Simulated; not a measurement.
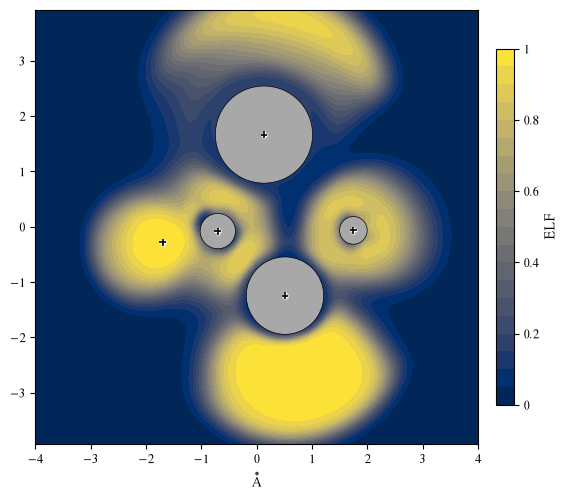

The ELF on a plane through atoms (crosses mark nuclei in the plane; grey discs cover the cores).

Theory: isolated molecule in a Gaussian basis; Kohn-Sham density functional theory, functional PBE0.

Candidates:
A. CHBNaS (doublet)
B. CHGeO (doublet)
C. FHNSiZn (doublet)

### Which system is this?

Candidate C: FHNSiZn on the molecular plane, which holds F, N, Si, Zn and H. Si–N (1.68 Å): the ELF peaks at about 0.90 between the atoms: a shared but strongly polarised pair. Si–F (1.71 Å): the ELF peaks at about 0.85 in the valence shell of F, 0.6 Å from its nucleus, and is about 0.55 at the midpoint.

Time and hardware: 3 timed runs behind this (inputs of 4 to 5 atoms) took 6 to 20 s of wall time each, on one thread of Arm Neoverse V1 or Arm Neoverse V2. The hosts were shared with other jobs. The program was a development build.
